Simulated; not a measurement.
# Single-point calculation of GaSbN2

The run: single-point calculation of GaSbN2 (slab, 4 atoms in the cell). Method and program: DFT PBE+D3(BJ), scalar-relativistic, plane waves, PAW, PAW set soft_1, no spin polarisation.

Figures and captions count atoms from 1; the log counts them from 0 in places.

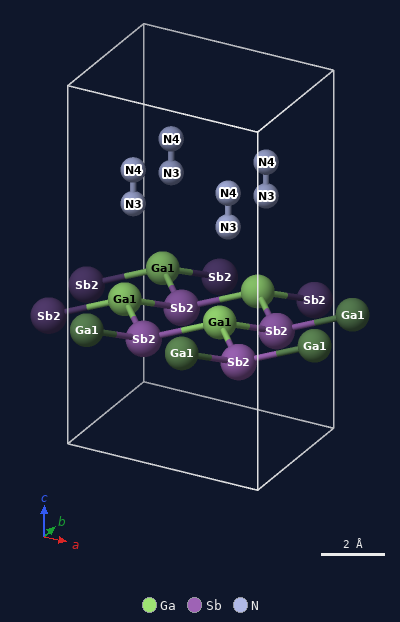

Fig. 1: The structure (ball-and-stick view of the 2 × 2 repeat of the cell, with the vacuum cut short, seen slightly off an axis; neighbours outside the cell are drawn fainter; atoms are numbered from 1 in the order of the input). Near neighbours in the crystal (not all of them lie inside the picture): Ga has 3 Sb at 2.61 Å; Sb has 3 Ga at 2.61 Å; N has 1 N at 1.10 Å.

**Summary**

- outcome: converged
- electrons treated: 38
- free energy: −11035.5269 eV
- work function, top face: 3.97 eV
- work function, bottom face: 4.73 eV
- Fermi energy: −1.380 eV
- gap on the k-point mesh: 0.92 eV
- work function (upper face): 3.97 eV
- largest force (length of the vector): 0.458 eV/Å
- hardware: 1 thread of Arm Neoverse N1, 98 GiB of memory available, shared host
- wall time: 36 s
- peak memory: 0.47 GiB

**Notes**

Warnings of the run: the exchange-correlation potential is rough where the density is thin.

**Input**
```yaml
crystal:
  lattice:
    - [4.3491655207, 0.0, 0.0]
    - [-2.1745827604, 3.7664878262, 0.0]
    - [0.0, 0.0, 19.2051453226]
  atoms:
    - { symbol: Ga, position: [0.3333333333, 0.6666666667, 0.2449939974] }
    - { symbol: Sb, position: [0.6666666667, 0.3333333333, 0.208277518] }
    - { symbol: "N", position: [0.3333333333, 0.8888888889, 0.3959951979] }
    - { symbol: "N", position: [0.3333333333, 0.8888888889, 0.4532715153] }
basis:
  ecutwfc: 420
kpoints:
  mp_grid: { grid: [6, 6, 1] }
hamiltonian:
  xc: pbe
  pseudopotentials: { kind: paw, paw: { folder: soft_1 } }
  dispersion: d3bj
scf:
  occupations: { method: gaussian, width: 0.05 }
output:
  forces: true
  eigenvalues: true
  write_density: true
  write_potential: true
  elf: true
  volumetric_format: npy
efield:
  axis: 3
  dipole_correction: true
  ramp_width: 0.04
```

Command:
```bash
dft run input.yaml --threads 1 --pin off --max-ram 3072MiB --backend cpu --events-out ev --progress --plain --runs-dir out
```

**The program's output**
```
Engine: dft, aarch64-unknown-linux-gnu
Pseudopotentials: kind: paw
Pseudopotential: Ga, paw, valence charge 13, recommended cutoff 420 eV (normal), [file]
Pseudopotential: Sb, paw, valence charge 15, recommended cutoff 420 eV (normal), [file]
Pseudopotential: N, paw, valence charge 5, recommended cutoff 420 eV (normal), [file]
Functional definition: PBE
  parameter kappa = 0.804
  parameter beta = 0.06672455060314922
  exchange = pbe_x(kappa = kappa, mu = beta*pi^2/3)
  correlation = pbe_c(beta = beta)
Crystal: 4 atoms, lattice volume = 314.601 Å³
Basis set: ecut = 420 eV, 6179 PW (Γ), exchange–correlation on 60×60×270 points (8 copies of the dense FFT grid, shifted against one another)
Bands: 23, of which v1, the nominal top of the filled ones, is band 19 counted from 1 (18 counted from 0)
Symmetry: 1 space group operations
Space group: P1 (ITA 1), of the structure as read, at distance tolerance 6.8e-5 Å
k-points: 20 of 36 (time reversal used)
Non-local potential: Ga, projectors of the file, l = 0: 2, l = 1: 2, l = 2: 3, l = 3: 1
Non-local potential: Sb, projectors of the file, l = 0: 2, l = 1: 2, l = 2: 2, l = 3: 1
Non-local potential: N, projectors of the file, l = 0: 2, l = 1: 2, l = 2: 1
PAW form: soft (Blöchl's): semilocal exchange-correlation on the pseudo side does not see the compensation charge
PAW one-centre angular grid: Ga, 590 points (default); XC on 64 Gauss nodes
PAW one-centre angular grid: Sb, 590 points (default); XC on 64 Gauss nodes
PAW one-centre angular grid: N, 110 points (default); XC on 64 Gauss nodes
Initial wavefunctions: pseudopotential atomic-orbital guess
Functional: x = pbe(κ = 0.804, μ = 0.2195149727645171), c = pbe(β = 0.06672455060314922)
SCF iter   1: F=—  HF=-11036.437789 eV  |F-HF|=—  |Δ(HF+E_count)|=         —  Δρ=3.69e-2  dr2=2.65e0  ethr=3.10e-3  p=0.000 e·Å  D=1.75e-6 V/Å  ΔV_dip=-0.00 eV  dr2_dipole=2.52e-2  V_vac-E_F(+/−)=5.47/5.47 eV  ⟨swp⟩=7.3  Hψ=2510  notcnv=0
efield: sawtooth ramp at fractional position 0.8108 (placed from the atoms, in the widest stretch of the axis that holds none; the zero of the levels goes with the place), width 0.0400; the density the first Hamiltonian is built on has a dipole p = 0.000 e·Å; the dipole correction subtracts the counter field D = 1.75e-6 V/Å, which shifts the + side's vacuum level by -0.00 eV against the − side's; the planar-averaged density in the ramp window peaks in size at 3.9e-6 e/Å³
preconditioner: auto → Resta (q_TF=auto, 1.918 Å⁻¹)  ε∞=1.9  [insulator: Δε(μ)=0.906 eV  Ē_g=11.464 eV  σ=0.050 eV  W_gap=1.00  n_scr=40 (ndim 8)  ℏωp=10.7 eV  f_vac=0.613  D(μ)=0.00/eV (n_scr^D=0)  ε∞_Penn≈1.9  vacuum switching on, ρ_ref=9.5e-3 e/Å³]
SCF iter   2: F=—  HF=-11035.635596 eV  |F-HF|=—  |Δ(HF+E_count)|=   8.02e-1  Δρ=1.59e-2  dr2=4.11e-1  ethr=3.10e-3  p=0.086 e·Å  D=4.97e-2 V/Å  ΔV_dip=-0.95 eV  dr2_dipole=6.54e-3  V_vac-E_F(+/−)=4.40/5.35 eV  ⟨swp⟩=3.0  Hψ=1059  notcnv=0
SCF iter   3: F=—  HF=-11035.568037 eV  |F-HF|=—  |Δ(HF+E_count)|=   6.76e-2  Δρ=4.86e-3  dr2=1.82e-1  ethr=1.08e-3  p=0.007 e·Å  D=4.28e-3 V/Å  ΔV_dip=-0.08 eV  dr2_dipole=3.68e-2  V_vac-E_F(+/−)=4.48/4.57 eV  ⟨swp⟩=3.3  Hψ=904  notcnv=0
SCF iter   4: F=—  HF=-11035.527493 eV  |F-HF|=—  |Δ(HF+E_count)|=   4.05e-2  Δρ=1.98e-3  dr2=1.04e-2  ethr=4.78e-4  p=0.082 e·Å  D=4.72e-2 V/Å  ΔV_dip=-0.91 eV  dr2_dipole=1.26e-3  V_vac-E_F(+/−)=3.94/4.84 eV  ⟨swp⟩=4.0  Hψ=1044  notcnv=0
SCF iter   5: F=—  HF=-11035.527386 eV  |F-HF|=—  |Δ(HF+E_count)|=   1.07e-4  Δρ=1.09e-3  dr2=4.05e-3  ethr=2.73e-5  p=0.067 e·Å  D=3.87e-2 V/Å  ΔV_dip=-0.74 eV  dr2_dipole=5.70e-5  V_vac-E_F(+/−)=4.01/4.75 eV  ⟨swp⟩=2.0  Hψ=820  notcnv=0
SCF iter   6: F=—  HF=-11035.526713 eV  |F-HF|=—  |Δ(HF+E_count)|=   6.73e-4  Δρ=2.66e-4  dr2=1.66e-4  ethr=1.07e-5  p=0.070 e·Å  D=4.03e-2 V/Å  ΔV_dip=-0.77 eV  dr2_dipole=1.41e-6  V_vac-E_F(+/−)=3.96/4.74 eV  ⟨swp⟩=2.0  Hψ=680  notcnv=0
SCF iter   7: F=—  HF=-11035.526820 eV  |F-HF|=—  |Δ(HF+E_count)|=   1.06e-4  Δρ=1.04e-4  dr2=2.53e-5  ethr=4.37e-7  p=0.070 e·Å  D=4.01e-2 V/Å  ΔV_dip=-0.77 eV  dr2_dipole=2.82e-8  V_vac-E_F(+/−)=3.97/4.73 eV  ⟨swp⟩=2.0  Hψ=720  notcnv=0
SCF iter   8: F=—  HF=-11035.526915 eV  |F-HF|=—  |Δ(HF+E_count)|=   9.54e-5  Δρ=2.02e-5  dr2=1.29e-6  ethr=6.65e-8  p=0.069 e·Å  D=3.99e-2 V/Å  ΔV_dip=-0.77 eV  dr2_dipole=1.42e-8  V_vac-E_F(+/−)=3.97/4.73 eV  ⟨swp⟩=2.0  Hψ=720  notcnv=0
SCF iter   9: F=—  HF=-11035.526916 eV  |F-HF|=—  |Δ(HF+E_count)|=   1.40e-6  Δρ=8.84e-6  dr2=2.02e-7  ethr=3.40e-9  p=0.069 e·Å  D=3.99e-2 V/Å  ΔV_dip=-0.77 eV  dr2_dipole=1.23e-9  V_vac-E_F(+/−)=3.97/4.73 eV  ⟨swp⟩=2.0  Hψ=720  notcnv=0
SCF iter  10: F=-11035.526917 eV  HF=-11035.526917 eV  |F-HF|=7.50e-9  |Δ(HF+E_count)|=   3.70e-7  Δρ=1.46e-6  dr2=8.81e-9  ethr=2.63e-10  p=0.069 e·Å  D=3.99e-2 V/Å  ΔV_dip=-0.77 eV  dr2_dipole=4.76e-11  V_vac-E_F(+/−)=3.97/4.73 eV  ⟨swp⟩=11.8  Hψ=3650  notcnv=0
SCF 1 converged in 10 iterations: F = -11035.526917 eV  dr2 = 8.81e-9
  greatest PAW one-centre occupation: 0.995 electrons in one spin orbital (limit 2), on the Sb atom at site 1 (counted from 0), in its partial waves of l = 2
```

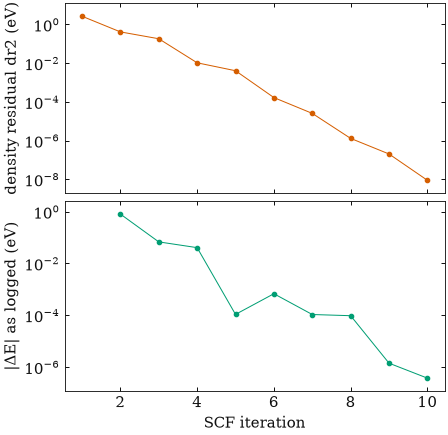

Fig. 2: Convergence of the self-consistent field: density residual dr2 and size of the energy change against the SCF iteration. The residual falls at every step.

```
WARN: The output density's exchange-correlation potential varies sharply where the density is thin. Do not read a vacuum level from v_tot or v_xc, or from such a field of the output density. On a cell that repeats whose density bears no net charge and no dipole along the vacuum's axis use v_es (v_loc + v_h of the components); under efield.dipole_correction with no amplitude use v_es + v_field, which holds any external_charges[].barrier, or the levels of the report's work_function block, which leave it out; under a non-zero efield.amplitude the vacuum is tilted and has no level; on a cell that repeats and bears such a dipole with no correction it is tilted too, and efield.dipole_correction with no amplitude gives each side of its ramp a level where efield: is served; in a cell that repeats whose density bears a net charge (total_charge, or a fill off its count) it is curved and has none; of a slab under crystal.periodic whose density bears no net charge use v_es, which has a level on each side, short of where the two are joined; of another it falls or rises all the way out and has none; of a slab beside external_charges read slab_vacuum_level instead, which it has where they leave it neutral. The grid or the basis barely resolves most such structure, and the values can differ between equally converged runs; as a rule a tighter scf.convergence.dr2_threshold does not remove it. Where the density itself ripples (under the LDA too) a higher basis.ecutwfc lessens it. The files hold the spikes' plane waves up to the density's cutoff. Files: v_tot_of_output_density and the like, and their columns of v_z.tsv (output.write_potential); v_xc_of_output_density and the like, and their columns of v_comp_z.tsv (output.write_potential_components). Measured: with its Gaussian average of σ = 0.25 Å subtracted twice, the exchange-correlation potential is over 0.1 eV at 462 of the grid points where the equally averaged density (valence and model cores) is under 1e-3 e/Å³, and 1.25 eV at the most among them, at an averaged density of 9.1e-4 e/Å³. The input density's (outcome.potential() and, of a run that writes arrays, v_tot and v_xc) is over 0.1 eV, so measured, at 460 points of its own thin density, 1.24 eV at the most. See output.write_potential in the manual, Limitations
SCF converged after 10 iterations
Free energy (F): -11035.526917 eV
Harris-Foulkes:  -11035.526917 eV  (|F-HF|=7.50e-9)
Internal energy: -11035.526917 eV  (E = F + TS)
E sigma→0 (E₀):  -11035.526917 eV
Fermi energy:    -1.379581 eV
Dipole field:    D = 0.039882 V/Å  (p = 0.069339 e·Å, saw-weighted, corrected)
Work function:   Φ+ = 3.9659 eV   Φ− = 4.7318 eV
Levels:          The Fermi level and band energies are counted from a zero that moves with the ramp; work functions are not
--- Per-component energies (eV) ---
  E_band       = -636.042212
  E_kinetic    = 519.280374
  E_local      = -16820.277111  (includes V_loc(G=0)·N_el)
  E_nonlocal   = 369.705452
  E_hartree    = 8191.207627
  E_xc         = -274.141378
  E_vxc        = -287.568725  (∫ρ·V_xc dr)
  E_paw        = -6789.324470  (= ΣΔE_a)
  E_vpaw       = -801.140646  (= ΣTr[D̂ρ^β])
  E_aug_tail   = 0.001570  (compensation charges beyond the density's cutoff)
  E_efield     = 0.001383  (sawtooth field / dipole correction)
  E_vefield    = 1.545393  (∫n·V_field dr)
  E_ewald      = 3768.427326
  E_disp       = -0.407689  (pairwise vdW)
  E_smearing   = -0.000000  (= −TS)
  E_closure    = -0.000000  (closes the sum)
  Σ components = -11035.526917   (vs F -11035.526917, Δ=0.00e0)
--- Forces (eV/Å), atoms counted from 1 ---
  atom   1  Ga     0.01333670    -0.02798201    -0.07031284
  atom   2  Sb     0.01310283     0.05898293    -0.07196657
  atom   3  N     -0.03673846    -0.05835518    -0.31518873
  atom   4  N      0.01030561     0.02734487     0.45747226
  max |Σ_I F_I| component: 9.38e-6 eV/Å
--- Band table (eV; the first three rows and the last of 20) ---
  k-point 0: bands = ["-29.8557", "-29.8529", "-29.8064", "-29.8025", "-29.8014", "-25.9334", "-16.4228", "-16.3661", "-16.3623", "-16.2961", "-16.2927", "-11.8372", "-11.2597", "-9.2674", "-9.2578", "-8.1728", "-4.2015", "-1.8448", "-1.8382", "-0.9212", "0.4498", "0.4824", "1.5663"]
  k-point 1: bands = ["-29.8547", "-29.8531", "-29.8063", "-29.8025", "-29.8012", "-25.9313", "-16.4179", "-16.3673", "-16.3652", "-16.2987", "-16.2883", "-11.6208", "-11.2186", "-9.3168", "-9.2731", "-8.1396", "-4.7144", "-3.1306", "-2.2881", "0.1791", "0.4331", "0.5274", "1.6878"]
  k-point 2: bands = ["-29.8536", "-29.8526", "-29.8063", "-29.8024", "-29.8005", "-25.9272", "-16.4075", "-16.3754", "-16.3663", "-16.3042", "-16.2791", "-11.3233", "-10.8295", "-9.4142", "-9.2956", "-8.1029", "-6.4831", "-2.9324", "-2.8820", "-0.1597", "0.1985", "0.4479", "1.1576"]
  k-point 19: bands = ["-29.8563", "-29.8490", "-29.8058", "-29.8033", "-29.8000", "-25.9251", "-16.4032", "-16.3823", "-16.3643", "-16.3039", "-16.2763", "-11.2960", "-10.3014", "-9.4688", "-9.3027", "-8.0902", "-7.5013", "-3.1800", "-2.3156", "-0.7432", "-0.0288", "0.4333", "0.7355"]
```

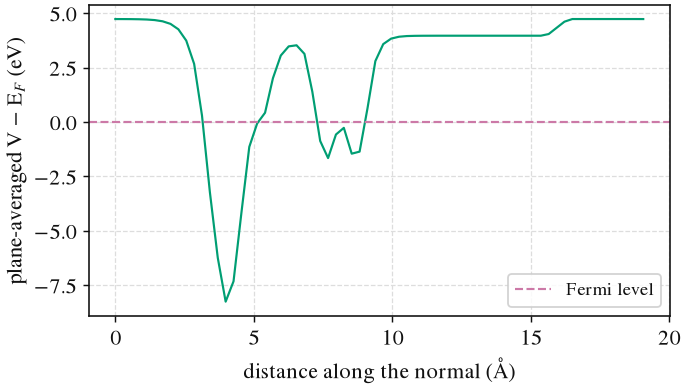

Fig. 3: Plane average of the electrostatic potential energy of an electron across the cell, from the Fermi level. The vacuum level lies 3.97 eV above the Fermi level on the upper side and 4.73 eV on the lower.

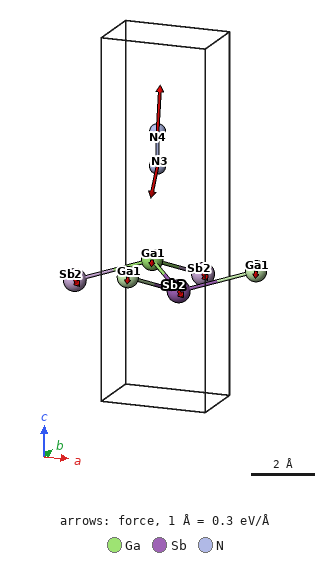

Fig. 4: Forces on the atoms as red arrows (ball-and-stick view of the cell of the calculation, with the vacuum cut short, seen slightly off an axis; neighbours outside the cell are drawn fainter; atoms are numbered from 1 in the order of the input). The largest act on N4 (0.46 eV/Å); N3 (0.32 eV/Å). The geometry is not a stationary point of this energy.

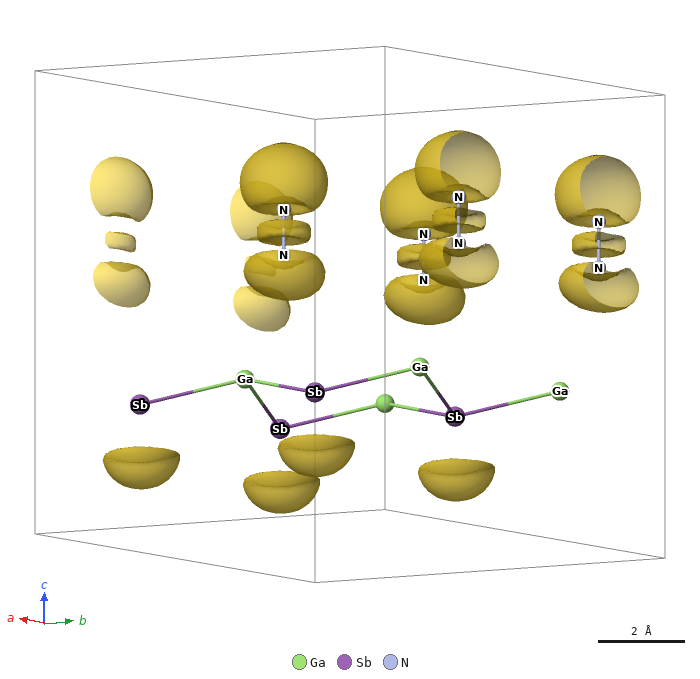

Fig. 5: Isosurface of the ELF at 0.75 (yellow), seen at an oblique angle. Only the valence region is drawn (cores and ρ < 0.01 e/Å³ removed). Sticks mark near contacts. Counts are for one cell; the picture repeats the cell along the surface. Profiles from the grid: N–N (1.10 Å): the ELF peaks at about 0.85 between the atoms (inside overlapping PAW spheres, so only a guide) (a double or triple bond). Ga–Sb (2.61 Å): the ELF peaks at about 0.70 between the atoms. The fields are those of the smooth PAW valence density.

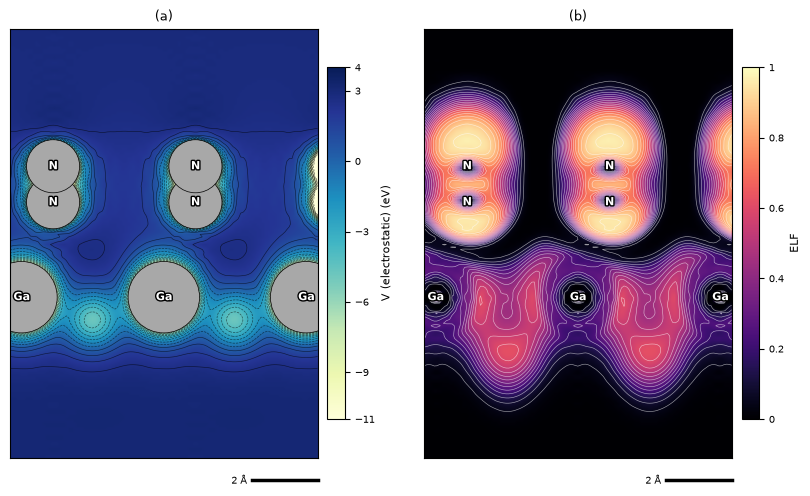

Fig. 6: (a) electrostatic potential energy of an electron; (b) ELF on the (100) plane of the calculation cell, a cut from vacuum to vacuum. Grey discs, where drawn, cover atomic cores. Atoms in the plane: Ga and N. N–N (1.10 Å): the ELF peaks at about 0.85 between the atoms (inside overlapping PAW spheres, so only a guide); a multiple bond by its length, whose ELF region spreads away from the axis.
